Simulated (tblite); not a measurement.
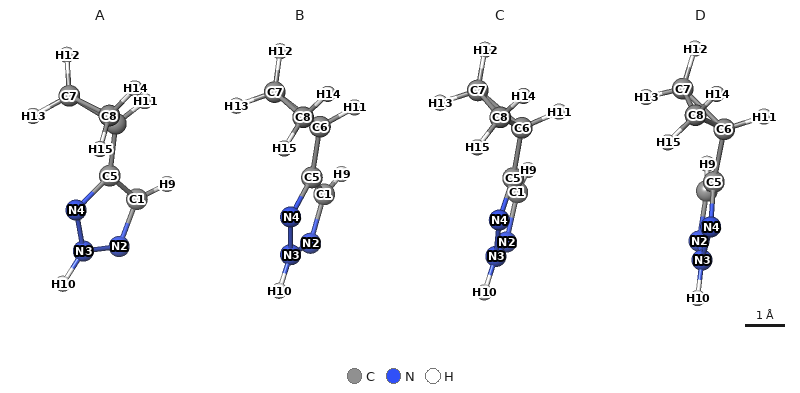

4 geometries from one relaxation of C5H7N3, in shuffled order. A ball-and-stick model, seen from a free direction.

These are results of GFN2-xTB geometry optimisation, gas phase in tblite 0.8.0, not measurements. 

> Order the frames from highest to lowest energy.

D, C, B, A. They are steps 0, 48, 57, 88, at +0.313 eV, +0.075 eV, +0.042 eV relative to the last. The energy falls by 0.313 eV in 88 geometry steps. H9 moves most after the best rigid fit: 1.68 Å. By element the largest moves are H 1.68 Å, N 1.06 Å, C 0.82 Å. Among the contacts that change: C5–C6 1.546 → 1.462 Å, N3–N4 1.355 → 1.315 Å, N4–C5 1.352 → 1.330 Å, N2–N3 1.328 → 1.312 Å. Bond angles that change, for instance: N3–N4–C5 100.3° → 104.6°, N2–N3–N4 118.3° → 115.4°, C6–C7–H13 119.8° → 117.0°. Groups turn about C5–C6 by about 80°. The run took 1.1 s on 1 thread of Intel(R) Xeon(R) Platinum 8175M CPU @ 2.50GHz (shared host).
